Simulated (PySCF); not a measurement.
# C₄H₇B: core binding energies at several levels of theory

Aim: compute the core binding energies of C₄H₇B (`B[C@H]1C=CC1`) at several levels, and see how far they spread and what each costs.

Computed with PySCF 2.14.0, with density-fitted response routines of our own, on a single molecule in the gas phase. Atoms are numbered from 0 throughout.

## (1) Starting geometry

12 atoms, charge 0, multiplicity 1; geometry from: GFN2-xTB. The atoms were then displaced at random by about 0.01 Å, so the start is not that level's minimum.

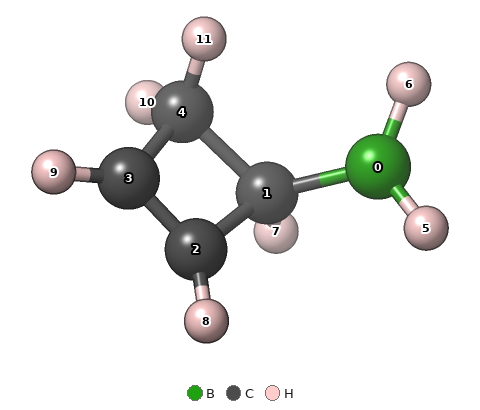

The starting geometry (boron green, carbon dark grey, hydrogen pink), atoms numbered.

## (2) Optimising the geometry at PBE0-D3(BJ)/def2-SVP

What the job is given:

```
{"job": {"xc": "PBE0", "basis": "def2-SVP", "d3": "d3bj", "grid": 1, "shake": 0.01, "kind": "geom"}, "charge": 0, "multiplicity": 1}
B      1.753740    -0.250520     0.527780
C      0.278970    -0.532400     0.017100
C     -0.922390    -0.166380     0.875830
C     -1.434500     0.601420    -0.047050
C     -0.400450     0.347540    -1.079730
H      2.040210    -0.550330     1.599220
H      2.520900     0.297900    -0.173800
H      0.275620    -1.586270    -0.255540
H     -1.152990    -0.431710     1.913450
H     -2.365520     1.191380    -0.074350
H     -0.732380    -0.182520    -1.952600
H      0.178470     1.233620    -1.359330
```

Run with:

```sh
$ OMP_NUM_THREADS=1 python probes_run.py task.json out
```

One launch serves the whole session: the jobs run in the order shown.

Standard output:

```text
step   0  E = -181.03747614  max force = 0.045219
step   1  E = -181.04406104  max force = 0.005753
step   2  E = -181.04427154  max force = 0.001596
step   3  E = -181.04432815  max force = 0.002675
step   4  E = -181.04436263  max force = 0.001966
step   5  E = -181.04439126  max force = 0.001052
step   6  E = -181.04441722  max force = 0.000970
step   7  E = -181.04444499  max force = 0.001114
step   8  E = -181.04447384  max force = 0.000993
step   9  E = -181.04449703  max force = 0.000580
step  10  E = -181.04452565  max force = 0.000947
step  11  E = -181.04454608  max force = 0.000813
step  12  E = -181.04455451  max force = 0.000350
optimisation converged
```

It took 48 s on 1 thread of Arm Neoverse V1, shared host; peak memory 0.44 GiB.

Along the way:

```
step  energy from step 0 (eV)  largest force component (eV/Å)
   0                   0.0000                          2.3253
   1                  -0.1792                          0.2958
   2                  -0.1849                          0.0821
   3                  -0.1865                          0.1376
   4                  -0.1874                          0.1011
   5                  -0.1882                          0.0541
   6                  -0.1889                          0.0499
   7                  -0.1896                          0.0573
   8                  -0.1904                          0.0511
   9                  -0.1910                          0.0298
  10                  -0.1918                          0.0487
  11                  -0.1924                          0.0418
  12                  -0.1926                          0.0180
```

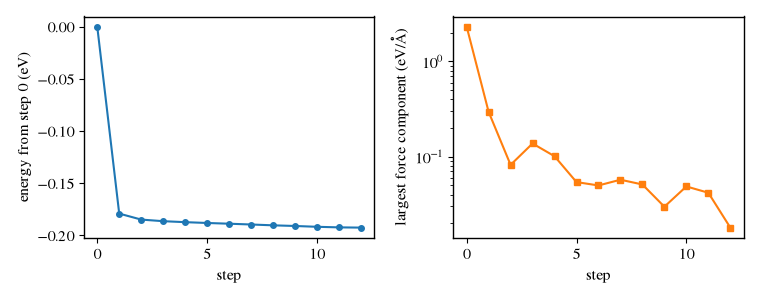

Energy and force, step by step.

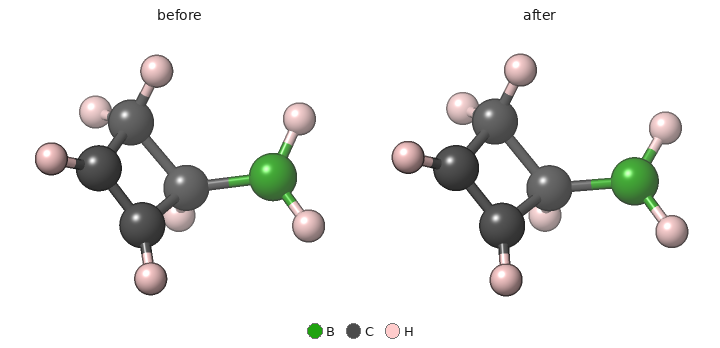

Before and after, at one scale.

Distances of close pairs at the start and the end, largest changes first:

```
  bond  before (Å)  after (Å)  change (Å)
 B0–H5       1.149      1.211      +0.062
 C2–C3       1.305      1.342      +0.036
 B0–H6       1.175      1.211      +0.036
 B0–C1       1.586      1.551      -0.035
 C1–H7       1.089      1.121      +0.033
C4–H10       1.074      1.103      +0.029
 C3–C4       1.483      1.510      +0.027
 C3–H9       1.103      1.093      -0.009
```

The end geometry stands in the next job.

```
                         at the end point                 value
  point group (found at 0.08 Å tolerance)                    C1
rotational constants (GHz, main isotopes)  10.881, 4.719, 3.636
                        dipole moment (D)                  0.61
```

## (3) X-ray photoelectron lines: SCAN, X2C

What the job is given:

```
{"job": {"kind": "xps"}, "charge": 0, "multiplicity": 1}
B      1.629732    -0.097461     0.494128
C      0.175267    -0.275178    -0.013823
C     -1.064698     0.042105     0.791455
C     -1.610158     0.798708    -0.172938
C     -0.471798     0.591244    -1.142777
H      1.913511    -0.347668     1.644290
H      2.516416     0.194116    -0.278135
H      0.237645    -1.356856    -0.302520
H     -1.371594    -0.237439     1.803212
H     -2.534891     1.377936    -0.241215
H     -0.720582     0.045914    -2.068339
H      0.098647     1.494897    -1.415111
```

Method: delta-SCF UKS SCAN, pcX-2 on the ionised atom, pcseg-1 elsewhere, spin-free X2C.

Standard output:

```text
ground state, core basis on atom 0 (B), 136 functions
  cycle   1  E = -181.27982219  |g| = 4.20e-01
  cycle   2  E = -181.24042474  |g| = 5.71e-01
  cycle   3  E = -181.33140496  |g| = 5.23e-02
  cycle   4  E = -181.33207030  |g| = 1.77e-02
  cycle   5  E = -181.33213892  |g| = 8.85e-03
  cycle   6  E = -181.33215390  |g| = 4.71e-03
  cycle   7  E = -181.33216211  |g| = 6.22e-04
  cycle   8  E = -181.33216054  |g| = 2.30e-04
  E(ground) = -181.34184379 Eh
hole in B 1s of atom 0
  cycle   1  E = -173.71752705  |g| = 1.15e+00
  cycle   2  E = -171.85979784  |g| = 1.96e+00
  cycle   3  E = -173.89243585  |g| = 6.03e-01
  cycle   4  E = -174.07386385  |g| = 3.17e-01
  cycle   5  E = -174.12805246  |g| = 9.45e-02
  cycle   6  E = -174.12074294  |g| = 1.60e-01
  cycle   7  E = -174.13333601  |g| = 8.73e-02
  cycle   8  E = -174.13548353  |g| = 6.61e-02
  cycle   9  E = -174.13847975  |g| = 1.15e-02
  cycle  10  E = -174.13855317  |g| = 3.97e-03
  cycle  11  E = -174.13856239  |g| = 2.14e-03
  cycle  12  E = -174.13856476  |g| = 1.41e-03
  cycle  13  E = -174.13856536  |g| = 9.25e-04
  cycle  14  E = -174.13856656  |g| = 3.31e-04
  E(ion) = -174.14801728 Eh   <S^2> = 1.2417   hole on atom = 1.000   binding energy = 195.754 eV
ground state, core basis on atom 1 (C), 136 functions
  cycle   1  E = -181.34186497  |g| = 5.76e-02
  cycle   2  E = -181.34183779  |g| = 1.87e-02
  cycle   3  E = -181.34181596  |g| = 2.04e-02
  cycle   4  E = -181.34192310  |g| = 2.68e-03
  cycle   5  E = -181.34192540  |g| = 9.72e-04
  cycle   6  E = -181.34192584  |g| = 5.46e-05
  E(ground) = -181.35054081 Eh
hole in C 1s of atom 1
  cycle   1  E = -170.09562462  |g| = 1.52e+00
  cycle   2  E = -169.24272880  |g| = 1.95e+00
  cycle   3  E = -170.59650653  |g| = 4.03e-01
  cycle   4  E = -170.61826278  |g| = 3.03e-01
  cycle   5  E = -170.66778556  |g| = 7.52e-02
  cycle   6  E = -170.67039675  |g| = 1.38e-02
  cycle   7  E = -170.67048424  |g| = 8.35e-03
  cycle   8  E = -170.67053160  |g| = 2.48e-03
  cycle   9  E = -170.67054528  |g| = 1.83e-03
  cycle  10  E = -170.67055963  |g| = 1.56e-03
  cycle  11  E = -170.67057142  |g| = 1.44e-03
  cycle  12  E = -170.67058807  |g| = 1.21e-03
  cycle  13  E = -170.67061123  |g| = 8.05e-04
  cycle  14  E = -170.67061228  |g| = 3.73e-04
  E(ion) = -170.67747042 Eh   <S^2> = 0.7775   hole on atom = 1.000   binding energy = 290.429 eV
ground state, core basis on atom 2 (C), 136 functions
  cycle   1  E = -181.34367543  |g| = 5.88e-02
  cycle   2  E = -181.34344615  |g| = 3.60e-02
  cycle   3  E = -181.34335078  |g| = 4.02e-02
  cycle   4  E = -181.34376068  |g| = 8.34e-03
  cycle   5  E = -181.34377879  |g| = 3.73e-04
  E(ground) = -181.35216051 Eh
hole in C 1s of atom 2
  cycle   1  E = -170.09586450  |g| = 1.51e+00
  cycle   2  E = -169.11834456  |g| = 2.00e+00
  cycle   3  E = -170.57701624  |g| = 4.61e-01
  cycle   4  E = -170.63967245  |g| = 2.71e-01
  cycle   5  E = -170.67461128  |g| = 8.46e-02
  cycle   6  E = -170.67848213  |g| = 2.27e-02
  cycle   7  E = -170.67878425  |g| = 1.15e-02
  cycle   8  E = -170.67891215  |g| = 4.71e-03
  cycle   9  E = -170.67896716  |g| = 3.60e-03
  cycle  10  E = -170.67899877  |g| = 2.11e-03
  cycle  11  E = -170.67900836  |g| = 7.71e-04
  cycle  12  E = -170.67900807  |g| = 3.00e-04
  E(ion) = -170.68609432 Eh   <S^2> = 0.8128   hole on atom = 1.000   binding energy = 290.238 eV
ground state, core basis on atom 3 (C), 136 functions
  cycle   1  E = -181.34369419  |g| = 6.24e-02
  cycle   2  E = -181.34286945  |g| = 6.28e-02
  cycle   3  E = -181.34346202  |g| = 4.09e-02
  cycle   4  E = -181.34390415  |g| = 6.49e-03
  cycle   5  E = -181.34391440  |g| = 5.00e-04
  cycle   6  E = -181.34391466  |g| = 1.45e-04
  E(ground) = -181.35239853 Eh
hole in C 1s of atom 3
  cycle   1  E = -170.09863068  |g| = 1.51e+00
  cycle   2  E = -169.08185660  |g| = 2.01e+00
  cycle   3  E = -170.58563929  |g| = 4.36e-01
  cycle   4  E = -170.65084306  |g| = 2.32e-01
  cycle   5  E = -170.67921377  |g| = 6.70e-02
  cycle   6  E = -170.68141306  |g| = 1.31e-02
  cycle   7  E = -170.68155783  |g| = 8.30e-03
  cycle   8  E = -170.68161981  |g| = 5.10e-03
  cycle   9  E = -170.68165639  |g| = 3.85e-03
  cycle  10  E = -170.68167849  |g| = 1.45e-03
  cycle  11  E = -170.68168297  |g| = 7.93e-04
  cycle  12  E = -170.68168401  |g| = 3.00e-04
  E(ion) = -170.68927661 Eh   <S^2> = 0.8039   hole on atom = 1.000   binding energy = 290.158 eV
ground state, core basis on atom 4 (C), 136 functions
  cycle   1  E = -181.34234755  |g| = 5.95e-02
  cycle   2  E = -181.34202644  |g| = 4.12e-02
  cycle   3  E = -181.34202355  |g| = 4.07e-02
  cycle   4  E = -181.34245794  |g| = 8.98e-03
  cycle   5  E = -181.34247837  |g| = 3.64e-04
  cycle   6  E = -181.34247879  |g| = 1.16e-04
  E(ground) = -181.35062833 Eh
hole in C 1s of atom 4
  cycle   1  E = -170.09012489  |g| = 1.51e+00
  cycle   2  E = -169.24910638  |g| = 1.94e+00
  cycle   3  E = -170.59219481  |g| = 3.86e-01
  cycle   4  E = -170.61396025  |g| = 2.84e-01
  cycle   5  E = -170.65753372  |g| = 7.67e-02
  cycle   6  E = -170.66034051  |g| = 1.45e-02
  cycle   7  E = -170.66044415  |g| = 7.96e-03
  cycle   8  E = -170.66048640  |g| = 3.00e-03
  cycle   9  E = -170.66050222  |g| = 2.00e-03
  cycle  10  E = -170.66051538  |g| = 1.60e-03
  cycle  11  E = -170.66052548  |g| = 1.44e-03
  cycle  12  E = -170.66054082  |g| = 1.21e-03
  cycle  13  E = -170.66056240  |g| = 7.83e-04
  cycle  14  E = -170.66056680  |g| = 5.46e-04
  cycle  15  E = -170.66056581  |g| = 3.34e-04
  E(ion) = -170.66827934 Eh   <S^2> = 0.7783   hole on atom = 1.000   binding energy = 290.682 eV
```

It took 35 s on 1 thread of Arm Neoverse V1, shared host; peak memory 0.48 GiB.

The holes in one table. −ε is the ground-state orbital energy:

```
     hole  stands for                 environment          ΔSCF (eV)  −ε (eV)   ⟨S²⟩
B1s on B0          B0      boron bonded to C, 2 H  195.75 (doubtful)    180.3  1.242
C1s on C1          C1  allylic sp3 CH bonded to B             290.43    273.7  0.777
C1s on C2          C2                   alkene CH             290.24    273.7  0.813
C1s on C3          C3                   alkene CH             290.16    273.6  0.804
C1s on C4          C4             allylic sp3 CH2             290.68    273.8  0.778
```

Doubtful: the ion did not converge, its hole moved, or its ⟨S²⟩ is well above 0.75.

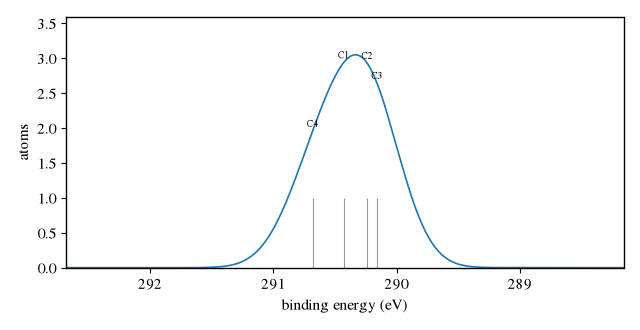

The C1s photoelectron lines, weighted by the number of atoms. Lines are broadened to a width of 0.60 eV (Gaussian).

## (4) Core holes by ΔSCF: B3LYP, X2C

Same as in step 3 but for these lines:

```diff
@@ -1,2 +1,2 @@
-{"job": {"kind": "xps"}, "charge": 0, "multiplicity": 1}
+{"job": {"kind": "xps", "xc": "B3LYP"}, "charge": 0, "multiplicity": 1}
 B      1.629732    -0.097461     0.494128
```

With the program's defaults for keys left out, this is: delta-SCF UKS B3LYP, pcX-2 on the ionised atom, pcseg-1 elsewhere, spin-free X2C.

Standard output:

```text
ground state, core basis on atom 0 (B), 136 functions
  cycle   1  E = -181.41732610  |g| = 3.31e-01
  cycle   2  E = -181.40618789  |g| = 3.98e-01
  cycle   3  E = -181.44911313  |g| = 3.83e-02
  cycle   4  E = -181.44944795  |g| = 1.30e-02
  cycle   5  E = -181.44949269  |g| = 4.43e-03
  cycle   6  E = -181.44949605  |g| = 2.14e-03
  cycle   7  E = -181.44949864  |g| = 3.59e-04
  E(ground) = -181.44950998 Eh
hole in B 1s of atom 0
  cycle   1  E = -173.82163497  |g| = 1.15e+00
  cycle   2  E = -172.09988624  |g| = 1.90e+00
  cycle   3  E = -174.01900980  |g| = 5.83e-01
  cycle   4  E = -174.21963635  |g| = 1.59e-01
  cycle   5  E = -174.23312970  |g| = 6.29e-02
  cycle   6  E = -174.23555688  |g| = 2.28e-02
  cycle   7  E = -174.23599403  |g| = 1.80e-02
  cycle   8  E = -174.23634974  |g| = 1.46e-02
  cycle   9  E = -174.23676650  |g| = 1.16e-02
  cycle  10  E = -174.23694329  |g| = 6.91e-03
  cycle  11  E = -174.23697220  |g| = 1.53e-03
  cycle  12  E = -174.23697511  |g| = 2.37e-03
  cycle  13  E = -174.23697986  |g| = 4.52e-04
  E(ion) = -174.23695045 Eh   <S^2> = 1.0069   hole on atom = 1.000   binding energy = 196.264 eV
ground state, core basis on atom 1 (C), 136 functions
  cycle   1  E = -181.45628405  |g| = 4.30e-02
  cycle   2  E = -181.45623790  |g| = 2.17e-02
  cycle   3  E = -181.45627850  |g| = 1.75e-02
  cycle   4  E = -181.45635135  |g| = 3.85e-03
  cycle   5  E = -181.45635530  |g| = 3.96e-04
  E(ground) = -181.45644955 Eh
hole in C 1s of atom 1
  cycle   1  E = -170.21607308  |g| = 1.52e+00
  cycle   2  E = -169.53866096  |g| = 1.87e+00
  cycle   3  E = -170.73879432  |g| = 3.12e-01
  cycle   4  E = -170.76329969  |g| = 1.87e-01
  cycle   5  E = -170.78073107  |g| = 4.55e-02
  cycle   6  E = -170.78170602  |g| = 7.79e-03
  cycle   7  E = -170.78173868  |g| = 2.49e-03
  cycle   8  E = -170.78174364  |g| = 8.11e-04
  cycle   9  E = -170.78174519  |g| = 3.31e-04
  E(ion) = -170.78182971 Eh   <S^2> = 0.7605   hole on atom = 1.000   binding energy = 290.471 eV
ground state, core basis on atom 2 (C), 136 functions
  cycle   1  E = -181.45827278  |g| = 4.38e-02
  cycle   2  E = -181.45820175  |g| = 2.38e-02
  cycle   3  E = -181.45822503  |g| = 2.14e-02
  cycle   4  E = -181.45833314  |g| = 4.80e-03
  cycle   5  E = -181.45833889  |g| = 2.25e-04
  E(ground) = -181.45825519 Eh
hole in C 1s of atom 2
  cycle   1  E = -170.21390355  |g| = 1.52e+00
  cycle   2  E = -169.42382453  |g| = 1.93e+00
  cycle   3  E = -170.72351698  |g| = 3.73e-01
  cycle   4  E = -170.76594381  |g| = 2.04e-01
  cycle   5  E = -170.78600607  |g| = 4.45e-02
  cycle   6  E = -170.78706723  |g| = 8.55e-03
  cycle   7  E = -170.78712722  |g| = 4.57e-03
  cycle   8  E = -170.78715702  |g| = 2.07e-03
  cycle   9  E = -170.78717254  |g| = 1.04e-03
  cycle  10  E = -170.78717546  |g| = 4.37e-04
  E(ion) = -170.78701525 Eh   <S^2> = 0.7755   hole on atom = 1.000   binding energy = 290.379 eV
ground state, core basis on atom 3 (C), 136 functions
  cycle   1  E = -181.45831920  |g| = 4.42e-02
  cycle   2  E = -181.45813597  |g| = 3.24e-02
  cycle   3  E = -181.45822466  |g| = 2.60e-02
  cycle   4  E = -181.45839735  |g| = 2.60e-03
  cycle   5  E = -181.45839795  |g| = 2.23e-04
  E(ground) = -181.45834300 Eh
hole in C 1s of atom 3
  cycle   1  E = -170.21656002  |g| = 1.52e+00
  cycle   2  E = -169.42858243  |g| = 1.92e+00
  cycle   3  E = -170.73077928  |g| = 3.55e-01
  cycle   4  E = -170.77400406  |g| = 1.76e-01
  cycle   5  E = -170.78906119  |g| = 4.21e-02
  cycle   6  E = -170.78997546  |g| = 8.46e-03
  cycle   7  E = -170.79002770  |g| = 4.54e-03
  cycle   8  E = -170.79005107  |g| = 2.07e-03
  cycle   9  E = -170.79006283  |g| = 1.10e-03
  cycle  10  E = -170.79006556  |g| = 4.47e-04
  E(ion) = -170.79000067 Eh   <S^2> = 0.7728   hole on atom = 1.000   binding energy = 290.300 eV
ground state, core basis on atom 4 (C), 136 functions
  cycle   1  E = -181.45677692  |g| = 4.25e-02
  cycle   2  E = -181.45675092  |g| = 1.76e-02
  cycle   3  E = -181.45677069  |g| = 1.49e-02
  cycle   4  E = -181.45682288  |g| = 6.68e-04
  cycle   5  E = -181.45682324  |g| = 3.37e-04
  E(ground) = -181.45676602 Eh
hole in C 1s of atom 4
  cycle   1  E = -170.20883192  |g| = 1.52e+00
  cycle   2  E = -169.55942843  |g| = 1.84e+00
  cycle   3  E = -170.73111950  |g| = 3.01e-01
  cycle   4  E = -170.75485393  |g| = 1.75e-01
  cycle   5  E = -170.77012608  |g| = 4.49e-02
  cycle   6  E = -170.77109993  |g| = 6.79e-03
  cycle   7  E = -170.77112659  |g| = 2.54e-03
  cycle   8  E = -170.77113189  |g| = 9.67e-04
  cycle   9  E = -170.77113334  |g| = 3.54e-04
  E(ion) = -170.77115354 Eh   <S^2> = 0.7609   hole on atom = 1.000   binding energy = 290.770 eV
```

Wall time 31 s (1 thread of Arm Neoverse V1, shared host); peak memory 0.52 GiB.

Binding energies by hole, beside the orbital energy of the ground state; the difference holds orbital relaxation and, for a density functional, its self-interaction error:

```
     hole  stands for                 environment          ΔSCF (eV)  −ε (eV)   ⟨S²⟩
B1s on B0          B0      boron bonded to C, 2 H  196.26 (doubtful)    183.9  1.007
C1s on C1          C1  allylic sp3 CH bonded to B             290.47    276.9  0.760
C1s on C2          C2                   alkene CH             290.38    277.1  0.775
C1s on C3          C3                   alkene CH             290.30    277.0  0.773
C1s on C4          C4             allylic sp3 CH2             290.77    277.2  0.761
```

Doubtful: the ion did not converge, its hole moved, or its ⟨S²⟩ is well above 0.75.

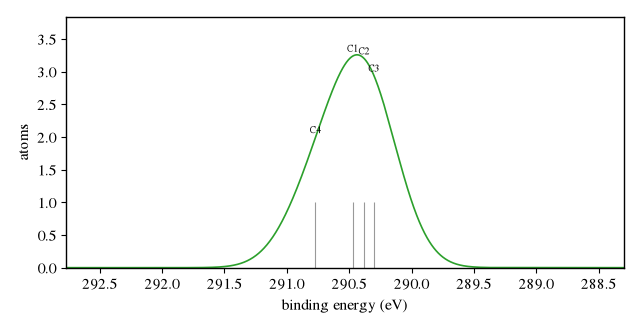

The C1s photoelectron lines, weighted by the number of atoms. Lines are broadened to a width of 0.60 eV (Gaussian).

(Part 1 of 3 ends here.)
